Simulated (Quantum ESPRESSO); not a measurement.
**E(M) of MnAs**

Wanted: E(M) for MnAs from a parallel start.

Calculated with Quantum ESPRESSO 7.5; PBE; plane waves with GBRV 1.5 PBE potentials, no spin-orbit coupling.

### 1. The starting structure

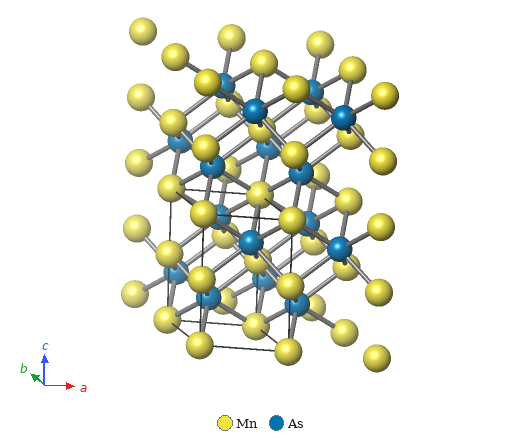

Start, viewed slightly off an axis; manganese yellow, arsenic blue. 2×2×2 cells are drawn. Bonds to atoms that aren't drawn are left out. Some periodic images of atoms are drawn too.

Coordinates:

```cif
data_structure
_symmetry_space_group_name_H-M 'P6_3/mmc'
_symmetry_Int_Tables_number 194
_cell_length_a 3.7200
_cell_length_b 3.7200
_cell_length_c 5.7000
_cell_angle_alpha 90.000
_cell_angle_beta 90.000
_cell_angle_gamma 120.000
_cell_volume 68.31
loop_
_atom_site_label
_atom_site_type_symbol
_atom_site_symmetry_multiplicity
_atom_site_Wyckoff_symbol
_atom_site_fract_x
_atom_site_fract_y
_atom_site_fract_z
_atom_site_occupancy
Mn1 Mn 2 a 0.00000 0.00000 0.00000 1
As1 As 2 c 0.33333 0.66667 0.25000 1
```

The lattice constants were typed from memory of published values and not checked against a source.

### 2. No moment imposed

Input file pw.in:

```
&CONTROL
  calculation = 'scf'
  prefix = 'pwscf'
  outdir = './tmp'
  pseudo_dir = './pseudo'
  disk_io = 'nowf'
/
&SYSTEM
  ibrav = 0
  celldm(1) = 8
  nat = 4
  ntyp = 2
  ecutwfc = 40
  ecutrho = 280
  nbnd = 32
  occupations = 'smearing'
  smearing = 'fd'
  degauss = 0.00367493
  nspin = 2
  starting_magnetization(1) = 0.2333
  starting_magnetization(2) = 0
/
&ELECTRONS
  conv_thr = 8d-09
  electron_maxstep = 150
  mixing_beta = 0.3
/
ATOMIC_SPECIES
Mn     54.9380 mn_pbe_v1.5.uspp.F.UPF
As     74.9216 as_pbe_v1.uspp.F.UPF
CELL_PARAMETERS alat
   0.8787226479510    0.0000000000000    0.0000000000000
  -0.4393613239755    0.7609962536233    0.0000000000000
   0.0000000000000    0.0000000000000    1.3464298637959
ATOMIC_POSITIONS crystal
Mn      0.0000000000    0.0000000000    0.0000000000
Mn      0.0000000000    0.0000000000    0.5000000000
As      0.3333333300    0.6666666700    0.2500000000
As      0.6666666700    0.3333333300    0.7500000000
K_POINTS automatic
10 10 6 0 0 0
```

Command:

```console
$ OMP_NUM_THREADS=1 mpirun -n 4 pw.x -nk 4 -in pw.in > pw.out
```

The program printed:

```text
Program PWSCF v.7.5 starts

     Message from routine setup:
     using ibrav=0 with symmetry is DISCOURAGED, use correct ibrav instead

     K-points division:     npool     =       4
     Subspace diagonalization in iterative solution of the eigenvalue problem:

     G-vector sticks info
     --------------------
     sticks:   dense  smooth     PW     G-vecs:    dense   smooth      PW
     Sum         955     547    163                36495    15781    2621

     Using Slab Decomposition

     bravais-lattice index     =            0
     lattice parameter (alat)  =       8.0000  a.u.
     unit-cell volume          =     460.9863 (a.u.)^3
     number of atoms/cell      =            4
     number of atomic types    =            2
     number of electrons       =        40.00
     number of Kohn-Sham states=           32
     kinetic-energy cutoff     =      40.0000  Ry
     charge density cutoff     =     280.0000  Ry
     scf convergence threshold =      8.0E-09
     mixing beta               =       0.3000
     number of iterations used =            8  plain     mixing
     Exchange-correlation= SLA  PW   PBE  PBE
                           (   1   4   3   4   0   0   0)

     celldm(1)=   8.000000  celldm(2)=   0.000000  celldm(3)=   0.000000
     celldm(4)=   0.000000  celldm(5)=   0.000000  celldm(6)=   0.000000

     crystal axes: (cart. coord. in units of alat)
               a(1) = (   0.878723   0.000000   0.000000 )
               a(2) = (  -0.439361   0.760996   0.000000 )
               a(3) = (   0.000000   0.000000   1.346430 )

     reciprocal axes: (cart. coord. in units 2 pi/alat)
               b(1) = (  1.138016  0.657033 -0.000000 )
               b(2) = (  0.000000  1.314067  0.000000 )
               b(3) = (  0.000000 -0.000000  0.742705 )

     PseudoPot. # 1 for Mn read from file:
     mn_pbe_v1.5.uspp.F.UPF
     Pseudo is Ultrasoft + core correction, Zval = 15.0
     Generated by new atomic code, or converted to UPF format
     Using radial grid of  859 points,  6 beta functions with:
                l(1) =   0
                l(2) =   0
                l(3) =   1
                l(4) =   1
                l(5) =   2
                l(6) =   2
     Q(r) pseudized with  8 coefficients,  rinner =    0.950   0.950   0.950
                                                       0.950   0.950

     PseudoPot. # 2 for As read from file:
     as_pbe_v1.uspp.F.UPF
     Pseudo is Ultrasoft + core correction, Zval =  5.0
     Generated by new atomic code, or converted to UPF format
     Using radial grid of  875 points,  6 beta functions with:
                l(1) =   0
                l(2) =   0
                l(3) =   1
                l(4) =   1
                l(5) =   2
                l(6) =   2
     Q(r) pseudized with  8 coefficients,  rinner =    1.300   1.300   1.300
                                                       1.300   1.300

     atomic species   valence    mass     pseudopotential
     Mn               15.00    54.93800     Mn( 1.00)
     As                5.00    74.92160     As( 1.00)

     Starting magnetic structure
     atomic species   magnetization
     Mn              0.233
     As              0.000

     24 Sym. Ops., with inversion, found (12 have fractional translation)

   Cartesian axes

     site n.     atom                  positions (alat units)
         1        Mn     tau(   1) = (   0.0000000   0.0000000   0.0000000  )
         2        Mn     tau(   2) = (   0.0000000   0.0000000   0.6732149  )
         3        As     tau(   3) = (  -0.0000000   0.5073308   0.3366075  )
         4        As     tau(   4) = (   0.4393613   0.2536654   1.0098224  )

     number of k points=    56  Fermi-Dirac smearing, width (Ry)=  0.0037
                       cart. coord. in units 2pi/alat
        k(    1) = (   0.0000000   0.0000000   0.0000000), wk =   0.0016667
        k(    2) = (   0.0000000   0.0000000   0.1237841), wk =   0.0033333
        k(    3) = (   0.0000000   0.0000000   0.2475683), wk =   0.0033333
        k(    4) = (   0.0000000   0.0000000  -0.3713524), wk =   0.0016667
        k(    5) = (   0.0000000   0.1314067   0.0000000), wk =   0.0100000
        [... 51 further k-points ...]

     Dense  grid:    36495 G-vectors     FFT dimensions: (  40,  40,  60)

     Smooth grid:    15781 G-vectors     FFT dimensions: (  30,  30,  48)

     Check: negative core charge=   -0.000025
     Generating pointlists ...
     new r_m :   0.2511 (alat units)  2.0092 (a.u.) for type    1
     new r_m :   0.2511 (alat units)  2.0092 (a.u.) for type    2

     Initial potential from superposition of free atoms

     starting charge      38.9993, renormalised to      40.0000
     Starting wfcs are   34 randomized atomic wfcs

     Self-consistent Calculation

     iteration #  1     ecut=    40.00 Ry     beta= 0.30
     Davidson diagonalization with overlap
     ethr =  1.00E-02,  avg # of iterations =  4.3

     total energy              =    -502.18883013 Ry
     estimated scf accuracy    <       2.77544063 Ry

     total magnetization       =     5.98 Bohr mag/cell
     absolute magnetization    =     6.23 Bohr mag/cell

     iteration #  2     ecut=    40.00 Ry     beta= 0.30
     Davidson diagonalization with overlap
     ethr =  6.94E-03,  avg # of iterations =  2.1

     total energy              =    -502.69602829 Ry
     estimated scf accuracy    <       2.31992165 Ry

     total magnetization       =     5.01 Bohr mag/cell
     absolute magnetization    =     5.71 Bohr mag/cell

     iteration #  3     ecut=    40.00 Ry     beta= 0.30
     Davidson diagonalization with overlap
     ethr =  5.80E-03,  avg # of iterations =  1.2

     total energy              =    -503.01191788 Ry
     estimated scf accuracy    <       0.04340551 Ry

     total magnetization       =     6.24 Bohr mag/cell
     absolute magnetization    =     6.81 Bohr mag/cell

     [... further iterations left out ...]

     iteration # 10     ecut=    40.00 Ry     beta= 0.30
     Davidson diagonalization with overlap
     ethr =  2.96E-08,  avg # of iterations =  3.1

     negative rho (up, down):  0.000E+00 3.325E-05

     total energy              =    -503.02496261 Ry
     estimated scf accuracy    <       0.00000135 Ry

     total magnetization       =     6.40 Bohr mag/cell
     absolute magnetization    =     7.17 Bohr mag/cell

     iteration # 11     ecut=    40.00 Ry     beta= 0.30
     Davidson diagonalization with overlap
     ethr =  3.37E-09,  avg # of iterations =  4.8

     negative rho (up, down):  0.000E+00 3.254E-05

     total energy              =    -503.02496404 Ry
     estimated scf accuracy    <       0.00000039 Ry

     total magnetization       =     6.40 Bohr mag/cell
     absolute magnetization    =     7.18 Bohr mag/cell

     iteration # 12     ecut=    40.00 Ry     beta= 0.30
     Davidson diagonalization with overlap
     ethr =  9.87E-10,  avg # of iterations =  2.2

     negative rho (up, down):  0.000E+00 3.259E-05

     total energy              =    -503.02496418 Ry
     estimated scf accuracy    <          8.8E-09 Ry

     total magnetization       =     6.40 Bohr mag/cell
     absolute magnetization    =     7.17 Bohr mag/cell

     iteration # 13     ecut=    40.00 Ry     beta= 0.30
     Davidson diagonalization with overlap
     ethr =  2.19E-11,  avg # of iterations =  4.7

     negative rho (up, down):  0.000E+00 3.244E-05

     Magnetic moment per site  (integrated on atomic sphere of radius R)
     atom   1 (R=0.251)  charge= 13.3588  magn=  3.2188
     atom   2 (R=0.251)  charge= 13.3588  magn=  3.2188
     atom   3 (R=0.251)  charge=  3.0105  magn= -0.1286
     atom   4 (R=0.251)  charge=  3.0105  magn= -0.1286

     End of self-consistent calculation

     Number of k-points >= 100: set verbosity='high' to print the bands.

     the Fermi energy is    11.1577 ev

!    total energy              =    -503.02496421 Ry
     estimated scf accuracy    <          1.7E-09 Ry
     smearing contrib. (-TS)   =      -0.00170704 Ry
     internal energy E=F+TS    =    -503.02325717 Ry

     The total energy is F=E-TS. E is the sum of the following terms:
     one-electron contribution =    -274.67706623 Ry
     hartree contribution      =     152.97592696 Ry
     xc contribution           =    -116.47648125 Ry
     ewald contribution        =    -264.84563665 Ry

     total magnetization       =     6.40 Bohr mag/cell
     absolute magnetization    =     7.17 Bohr mag/cell

     convergence has been achieved in  13 iterations

=------------------------------------------------------------------------------=
   JOB DONE.
=------------------------------------------------------------------------------=
```

Wall time 42 s (4 MPI ranks of Arm Neoverse V1, shared host); peak memory 0.48 GiB; 2.8 min of CPU time.

Spin moment in the atom's sphere by atom:

| atom | spin moment in the atom's sphere (μB) |
| --- | --- |
| Mn1 | 3.22 |
| Mn2 | 3.22 |
| As3 | -0.13 |
| As4 | -0.13 |

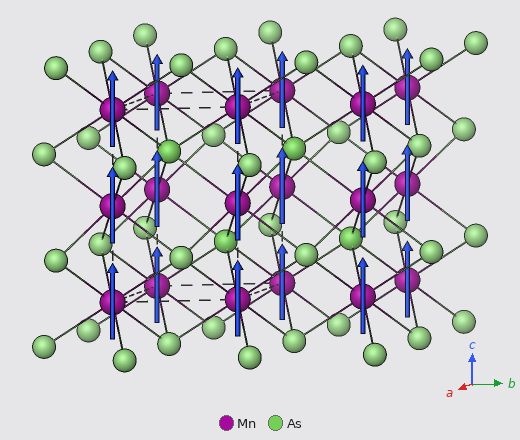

Spin moment in the atom's sphere as arrows, the longest 3.22 μB. Up and down stand for the sign. Arrows give size and sign along the axis of quantisation, drawn up and down the page. 1×2×1 cells are drawn. Some periodic images of atoms are drawn too.

This step gave:

```
smearing term TS       : 0.02323 eV
magnetization          : 6.399 μB
absolute magnetization : 7.175 μB
final state            : ferromagnetic
```

### 3. Moment fixed at 0 μB

The two spin channels are filled to separate Fermi energies, so that the total moment meets the target. Half of the up one less the down one is the slope dE/dM.

Edit pw.in of step 2 so:

```diff
@@ -14,3 +14,3 @@
   ecutrho = 280
-  nbnd = 32
+  nbnd = 33
   occupations = 'smearing'
@@ -19,4 +19,5 @@
   nspin = 2
-  starting_magnetization(1) = 0.2333
+  starting_magnetization(1) = 0.0117
   starting_magnetization(2) = 0
+  tot_magnetization = 0
 /
```

The program printed:

```text
     [... lines left out ...]
Program PWSCF v.7.5 starts
     [... lines left out ...]
     number of atoms/cell      =            4
     [... lines left out ...]
     number of electrons       =        40.00 (up:  20.00, down:  20.00)
     number of Kohn-Sham states=           33
     kinetic-energy cutoff     =      40.0000  Ry
     charge density cutoff     =     280.0000  Ry
     scf convergence threshold =      8.0E-09
     [... lines left out ...]
     24 Sym. Ops., with inversion, found (12 have fractional translation)
     [... lines left out ...]
     number of k points=    56  Fermi-Dirac smearing, width (Ry)=  0.0037
     [... lines left out ...]
     iteration # 14     ecut=    40.00 Ry     beta= 0.30
     [... lines left out ...]
     Magnetic moment per site  (integrated on atomic sphere of radius R)
     atom   1 (R=0.251)  charge= 13.4074  magn=  0.0002
     atom   2 (R=0.251)  charge= 13.4074  magn=  0.0002
     atom   3 (R=0.251)  charge=  2.9400  magn= -0.0001
     atom   4 (R=0.251)  charge=  2.9400  magn= -0.0001
     [... lines left out ...]
     the spin up/dw Fermi energies are    10.6469   10.6466 ev
!    total energy              =    -502.90106371 Ry
     estimated scf accuracy    <          1.3E-09 Ry
     smearing contrib. (-TS)   =      -0.00672815 Ry
     [... lines left out ...]
     total magnetization       =    -0.00 Bohr mag/cell
     absolute magnetization    =     0.01 Bohr mag/cell
     convergence has been achieved in  14 iterations
```

Run time: 45 s. Hardware: 4 MPI ranks; peak memory 0.49 GiB.

This step gave:

- magnetization: 0 μB
- absolute magnetization: 0.008 μB
- half the difference of the two Fermi energies: 0.1 meV
- largest moment: 0 μB

### 4. Moment fixed at 0.785 μB

Edit pw.in of step 3 so:

```diff
@@ -19,5 +19,5 @@
   nspin = 2
-  starting_magnetization(1) = 0.0117
+  starting_magnetization(1) = 0.0262
   starting_magnetization(2) = 0
-  tot_magnetization = 0
+  tot_magnetization = 0.785
 /
```

The program printed:

```text
     [... lines left out ...]
Program PWSCF v.7.5 starts
     [... lines left out ...]
     number of atoms/cell      =            4
     [... lines left out ...]
     number of electrons       =        40.00 (up:  20.39, down:  19.61)
     number of Kohn-Sham states=           33
     kinetic-energy cutoff     =      40.0000  Ry
     charge density cutoff     =     280.0000  Ry
     scf convergence threshold =      8.0E-09
     [... lines left out ...]
     24 Sym. Ops., with inversion, found (12 have fractional translation)
     [... lines left out ...]
     number of k points=    56  Fermi-Dirac smearing, width (Ry)=  0.0037
     [... lines left out ...]
     iteration # 20     ecut=    40.00 Ry     beta= 0.30
     [... lines left out ...]
     Magnetic moment per site  (integrated on atomic sphere of radius R)
     atom   1 (R=0.251)  charge= 13.4067  magn=  0.4519
     atom   2 (R=0.251)  charge= 13.4067  magn=  0.4519
     atom   3 (R=0.251)  charge=  2.9416  magn= -0.0433
     atom   4 (R=0.251)  charge=  2.9416  magn= -0.0433
     [... lines left out ...]
     the spin up/dw Fermi energies are    10.4972   10.8407 ev
!    total energy              =    -502.90623454 Ry
     estimated scf accuracy    <          4.4E-09 Ry
     smearing contrib. (-TS)   =      -0.00604135 Ry
     [... lines left out ...]
     total magnetization       =     0.79 Bohr mag/cell
     absolute magnetization    =     1.10 Bohr mag/cell
     convergence has been achieved in  20 iterations
```

Wall time 62 s (4 MPI ranks); peak memory 0.49 GiB.

Spin moment in the atom's sphere by atom:

| atom | spin moment in the atom's sphere (μB) |
| --- | --- |
| Mn1 | 0.452 |
| Mn2 | 0.452 |
| As3 | -0.043 |
| As4 | -0.043 |

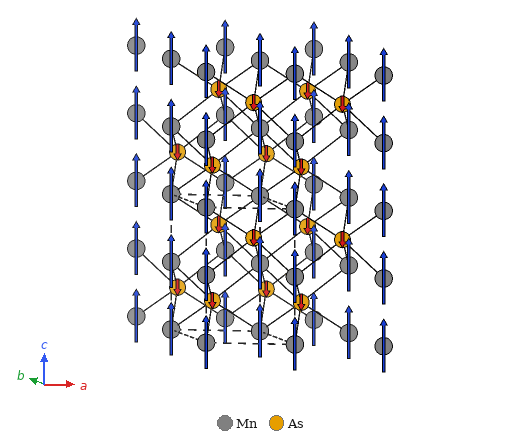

Spin moment in the atom's sphere as arrows, the longest 0.452 μB. Up and down stand for the sign. Arrows give size and sign along the axis of quantisation, drawn up and down the page. Each arrow also spans its atom, so small moments look longer than they are. The two directions have two colours. Bonds to atoms that aren't drawn are left out. 2×2×2 cells are drawn. Some periodic images of atoms are drawn too.

Read from the output:

| Item | Value |
| --- | --- |
| magnetization | 0.785 μB |
| absolute magnetization | 1.103 μB |
| half the difference of the two Fermi energies | -171.8 meV |

### 5. Moment fixed at 1.571 μB

Edit pw.in of step 4 so:

```diff
@@ -14,3 +14,3 @@
   ecutrho = 280
-  nbnd = 33
+  nbnd = 34
   occupations = 'smearing'
@@ -19,5 +19,5 @@
   nspin = 2
-  starting_magnetization(1) = 0.0262
+  starting_magnetization(1) = 0.0524
   starting_magnetization(2) = 0
-  tot_magnetization = 0.785
+  tot_magnetization = 1.571
 /
```

The program printed:

```text
     [... lines left out ...]
Program PWSCF v.7.5 starts
     [... lines left out ...]
     number of atoms/cell      =            4
     [... lines left out ...]
     number of electrons       =        40.00 (up:  20.79, down:  19.21)
     number of Kohn-Sham states=           34
     kinetic-energy cutoff     =      40.0000  Ry
     charge density cutoff     =     280.0000  Ry
     scf convergence threshold =      8.0E-09
     [... lines left out ...]
     24 Sym. Ops., with inversion, found (12 have fractional translation)
     [... lines left out ...]
     number of k points=    56  Fermi-Dirac smearing, width (Ry)=  0.0037
     [... lines left out ...]
     iteration # 15     ecut=    40.00 Ry     beta= 0.30
     [... lines left out ...]
     Magnetic moment per site  (integrated on atomic sphere of radius R)
     atom   1 (R=0.251)  charge= 13.4055  magn=  0.9028
     atom   2 (R=0.251)  charge= 13.4055  magn=  0.9028
     atom   3 (R=0.251)  charge=  2.9451  magn= -0.0873
     atom   4 (R=0.251)  charge=  2.9451  magn= -0.0873
     [... lines left out ...]
     the spin up/dw Fermi energies are    10.4298   11.0123 ev
!    total energy              =    -502.91993091 Ry
     estimated scf accuracy    <          6.3E-09 Ry
     smearing contrib. (-TS)   =      -0.00514910 Ry
     [... lines left out ...]
     total magnetization       =     1.57 Bohr mag/cell
     absolute magnetization    =     2.18 Bohr mag/cell
     convergence has been achieved in  15 iterations
```

Wall time 49 s (4 MPI ranks); peak memory 0.49 GiB.

Read from the output:

```
magnetization                                 : 1.571 μB
absolute magnetization                        : 2.176 μB
half the difference of the two Fermi energies : -291.2 meV
largest moment                                : 0.9028 μB
```

### 6. The curve

The runs not shown differ in the target, the start and the number of states alone. The point at 6.40 μB is the free run, entered with slope zero.

Energy over the lowest against total spin moment:

| total spin moment (μB a cell) | energy over the lowest (meV a cell) |
| --- | --- |
| 0.00 | 1686 |
| 0.79 | 1615 |
| 1.57 | 1429 |
| 2.36 | 1171 |
| 3.14 | 878 |
| 3.93 | 583 |
| 4.71 | 308 |
| 5.50 | 93.7 |
| 6.28 | 1.56 |
| 6.40 | 0 |
| 7.07 | 74.5 |
| 7.85 | 407 |
| 8.64 | 1109 |

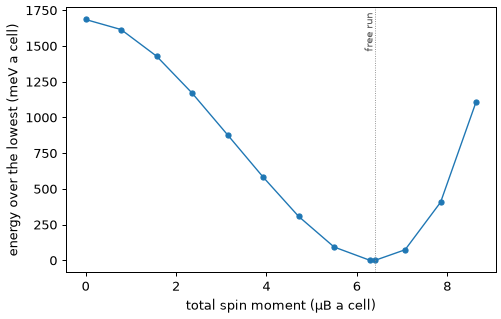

Energy over the lowest, plotted against total spin moment.

The dE/dM by total spin moment:

| total spin moment (μB a cell) | dE/dM (meV/μB) |
| --- | --- |
| 0.00 | 0.146 |
| 0.79 | -172 |
| 1.57 | -291 |
| 2.36 | -360 |
| 3.14 | -379 |
| 3.93 | -365 |
| 4.71 | -329 |
| 5.50 | -198 |
| 6.28 | -26.8 |
| 6.40 | 0 |
| 7.07 | 250 |
| 7.85 | 596 |
| 8.64 | 1140 |

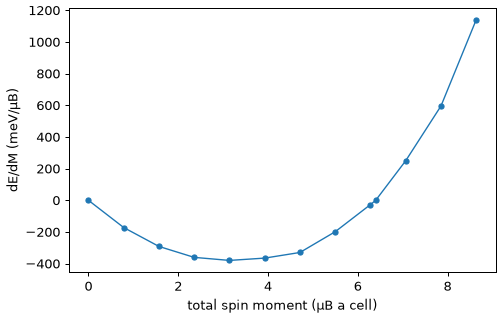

dE/dM against total spin moment.

Largest site moment against total spin moment:

| total spin moment (μB a cell) | largest site moment (μB) |
| --- | --- |
| 0.00 | 2.3e-4 |
| 0.79 | 0.452 |
| 1.57 | 0.903 |
| 2.36 | 1.33 |
| 3.14 | 1.75 |
| 3.93 | 2.15 |
| 4.71 | 2.52 |
| 5.50 | 2.88 |
| 6.28 | 3.18 |
| 6.40 | 3.22 |
| 7.07 | 3.44 |
| 7.85 | 3.67 |
| 8.64 | 3.85 |

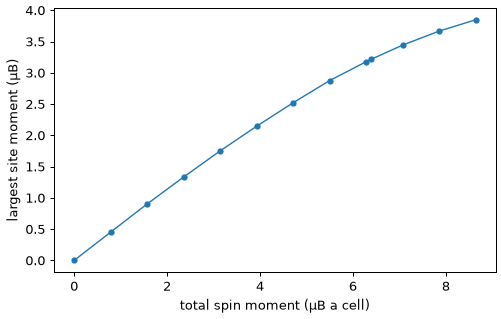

Largest site moment, plotted against total spin moment.

### 7. What came out

* moment of the free run: 6.40 μB a cell
* energy at zero total moment: 1686 meV a cell over the lowest
* ΔE/ΔM² from the lowest point to 7.07 and to 5.50 μB: 166 and 115 meV/μB²

In words: At zero total moment the site moments vanish, so the 1686 meV a cell is the energy of forming them. The points show one minimum alone. All runs start parallel; opposed orders may lie lower.

[Logs and program files are shortened in this print: banners, set-up blocks, solver, clock and traceback lines can be left out without a mark of their own.]

[Logs are printed without paths, hosts, clocks, repeated set-up lines and the standing remarks that a program may print on its own settings, such as how far it seeks lower states.]

[Hosts, paths, dates, database ids (printed as entryN), source tags and the programs' standing remarks are cut or masked in the printed files.]

[Where a cell is said to come from a database of computed structures, the database is the Materials Project.]
